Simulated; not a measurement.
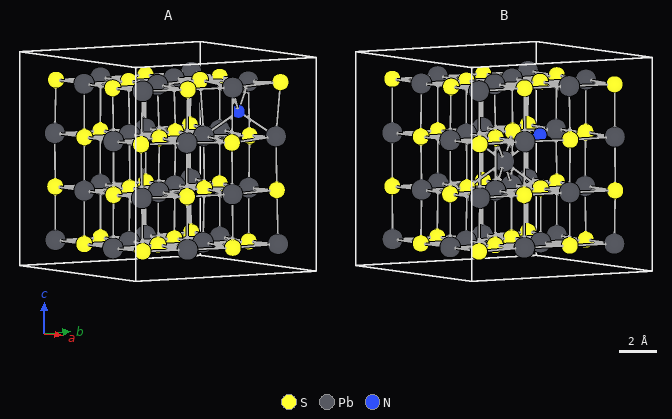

Two geometries of a defect cell of composition S$_{32}$Pb$_{32}$N, drawn at one scale. One is the start of a relaxation, the other its converged end. A ball-and-stick model of the cell of the calculation (origin shifted), seen from a free direction.

Theory: DFT, PBEsol, PAW, plane waves. Set-up: plane-wave cutoff 420 eV; k-point mesh 1 × 1 × 1; mesh shifted by (0.25, 0.25, 0.25); collinear spin; atoms relaxed in a fixed cell; force threshold 0.03 eV/Å; at most 80 steps.

Question: Which geometry has the lower energy?

Answer: Structure A is the relaxed one. Over 16 geometry steps the energy falls by 7.573 eV per cell of the calculation. The largest force component goes from 4.2 to 0.0064 eV/Å. The largest move is that of a Pb atom, 2.49 Å along [1 1 1]. Largest moves by element: Pb 2.49 Å, N 2.34 Å, S 0.28 Å. The lattice vectors keep their values. Near-neighbour distances that change, for instance: Pb–S 2.552 → 5.110 Å, Pb–S 4.897 → 3.093 Å, Pb–S 4.874 → 3.094 Å, N–Pb 4.200 → 2.503 Å. New bonds form: N–Pb (4.14 → 2.50 Å), N–Pb (4.17 → 2.50 Å), N–Pb (4.20 → 2.50 Å). Bonds break: Pb–Pb (2.55 → 4.18 Å), Pb–Pb (2.59 → 4.18 Å), Pb–S (2.55 → 5.11 Å). Among the angles between lasting bonds that change: Pb–S–Pb 122.7° → 178.3°, S–Pb–N 69.2° → 124.7°, S–Pb–N 71.7° → 124.9°.

Run time: the PBEsol relaxation behind this (65 atoms in its input) took 42 s (wall time) on one NVIDIA GB300 GPU, with 8 threads of Arm Neoverse V2. Command: `dft run in.yaml --threads 8 --pin off --max-ram 118750MiB --runs-dir r --events-out ev --progress --plain --backend cuda --devices 0,`. The host was shared, so the time is rough. The program was a development build.
